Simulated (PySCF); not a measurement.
**C4H12Sn, SMILES `C[Sn](C)(C)C`: what the electrons do**

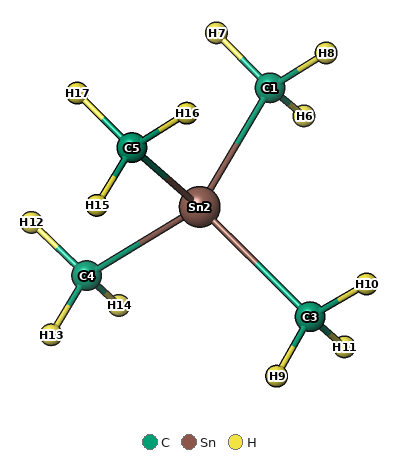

The molecule, with its atoms numbered as below. No frequency check shows the geometry to be a minimum.

Coordinates in Å:

```
C1      -1.2795   -1.6052   -0.7750
Sn2     -0.0001   -0.0001    0.0001
C3      -1.2545    1.6086    0.8081
C4       1.2472    0.7901   -1.6235
C5       1.2875   -0.7932    1.5897
H6      -1.9226   -1.2300   -1.5635
H7      -0.6754   -2.4092   -1.1802
H8      -1.9025   -2.0083    0.0133
H9      -0.6379    2.4111    1.1972
H10     -1.8775    1.2351    1.6133
H11     -1.8976    2.0129    0.0362
H12      1.8739    0.0094   -2.0354
H13      1.8861    1.5861   -1.2576
H14      0.6266    1.1882   -2.4187
H15      1.9269   -0.0141    1.9850
H16      0.6870   -1.1897    2.4011
H17      1.9144   -1.5908    1.2073
```

### 1. Bonding charge

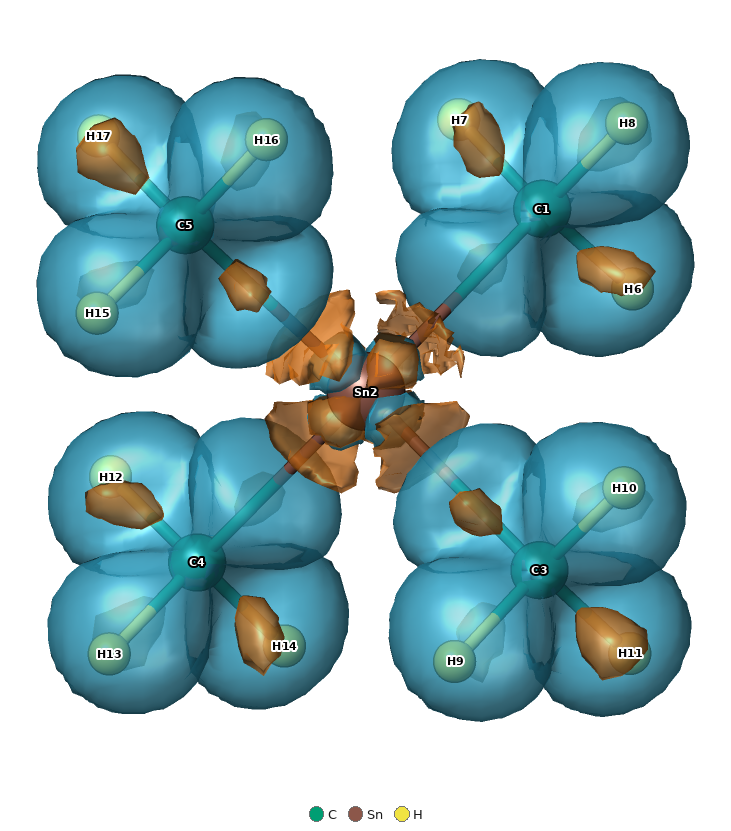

Deformation density (molecule less spherical, spin-averaged free atoms at the same positions), surfaces at ±0.05 e/Å³; light blue: gain, orange: loss.

Method: PBE/def2-SVPD; geometry: GFN2-xTB; program: PySCF. Core potentials replace the inner electrons of Sn; spin–orbit coupling isn't included.

Describe the bonding that the map shows.

Answer. C1–H8, C4–H12, C5–H15, C3–H11 and 8 more like them: +0.62 e/Å³ at the bond critical point (bond length 1.08 Å). Sn2–C5, C1–Sn2, Sn2–C3 and Sn2–C4: +0.11 e/Å³ at the bond critical point (bond length 2.19 Å). In all, 3.2 electrons gather in the regions of gain relative to the promolecule. A small or negative value marks a very polar bond, one between electron-rich atoms, whose free-atom densities already overlap strongly, a long bond to a heavier atom, or a closed-shell contact such as a hydrogen bond.

Where do the Hirshfeld charges lie?

Answer. The highest Hirshfeld charge is on Sn2 (+0.47 e), the lowest on C1, C3, C4 and C5 (−0.20 e).

### 2. Bond critical points

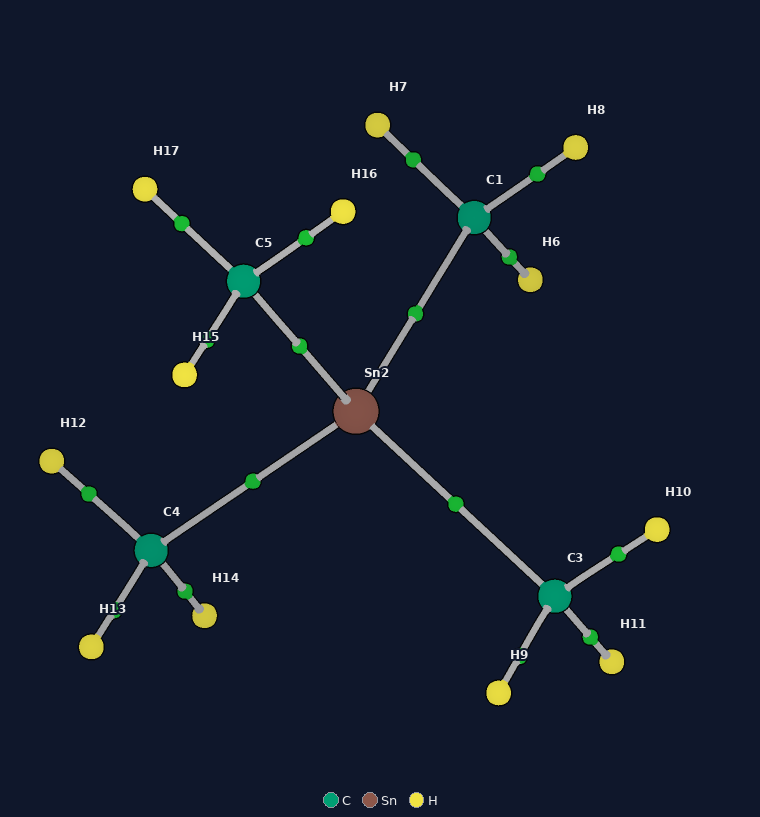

Molecular graph of the electron density (QTAIM): bond paths, bond critical points (green), ring points (magenta, if any); weak paths are dashed.

How many critical points of each kind are there, and does the count close?

Answer. 17 nuclei, 16 bond, 0 ring and 0 cage critical points: 17 − 16 + 0 − 0 = 1, as the Poincaré–Hopf relation requires.

Give the properties at the bond critical points.

Answer.
```
            bond  length (Å)  ρ (a.u.)  ∇²ρ (a.u.)     ε  H (a.u.)
C1–H8 (12 alike)       1.083     0.273       −0.97  0.02    −0.293
Sn2–C5 (4 alike)       2.194     0.094       +0.13  0.00    −0.035
```

What kind of interaction is Sn2–C5?

Answer. Polar or intermediate (positive Laplacian, negative energy density H): ρ = 0.094, ∇²ρ = +0.13, H = −0.035 a.u.

### 3. Local ionisation energy

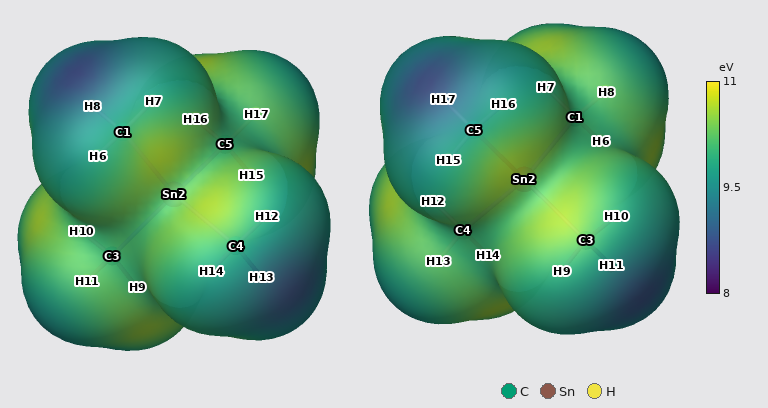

Average local ionisation energy on the surface of electron density 0.001 a.u. (back view left, front view right).

Locate the minima of the map.

Answer. The lowest value is 8.6 eV, near H9 (1.88 Å), H11 (1.96 Å), H10 (1.97 Å) and C3 (2.03 Å), and at like points elsewhere. Further minima include 10.0 eV, near H6 (1.87 Å) and H14 (1.96 Å), and at like points elsewhere. For comparison, the highest occupied orbital lies at −6.5 eV.

### 4. In an electric field

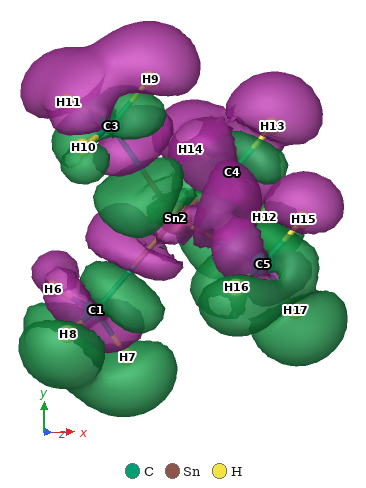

Change of the electron density in a uniform field of 0.51 V/Å, surfaces at ±0.003 e/Å³ (green: gain, purple: loss).

Computed with PySCF, TPSSh/def2-SVP, geometry: GFN2-xTB. Core potentials replace the inner electrons of Sn; spin–orbit coupling isn't included. A basis without diffuse functions makes polarisabilities too small.

Along which Cartesian direction does the field point?

Answer. Along +y: electrons gather on the −y side, against the field.

What dipole is induced, and what polarisability does it imply?

Answer. The induced dipole is 2.06 D (along the field); α along this axis, from the fields in both directions, is 81 bohr³ (12.0 Å³).

Which atoms gain and lose the most charge?

Answer. Electrons gather most on H7 (Hirshfeld charge changes by −0.020 e) and leave H9 most (+0.019 e); 0.194 electrons are displaced in all.

### 5. Removing or adding an electron

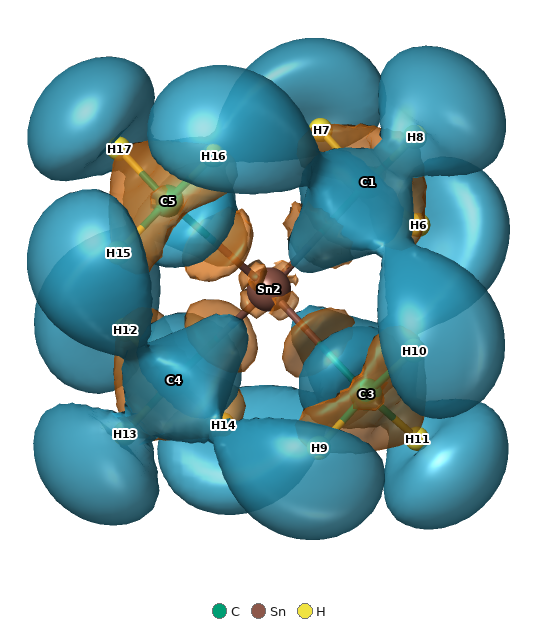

Fukui function f⁺ = ρ(N+1) − ρ(N) at fixed geometry, surfaces at ±0.006 e/Å³ (light blue positive, orange negative).

Level of theory: r2SCAN/def2-SVP (PySCF), at a geometry from GFN2-xTB. Core potentials replace the inner electrons of Sn; spin–orbit coupling isn't included.

On which atoms does the density change most on addition of an electron?

Answer. f⁺ (Hirshfeld-condensed) is largest on Sn2 (0.13); the vertical electron affinity is −2.46 eV (the stability of the anion's solution wasn't checked; negative, but this basis has no diffuse functions, so it doesn't show that the anion is unbound). Condensed values hint at sites of nucleophilic attack but needn't mark the atom that reacts. Orbital relaxation makes it negative in places (0.12 e in all).

Time and hardware: 3 timed runs behind this (inputs of 17 atoms) took 64 s to 8.4 min of wall time each, on one thread of Arm Neoverse V2. The hosts were shared, so the times are rough.
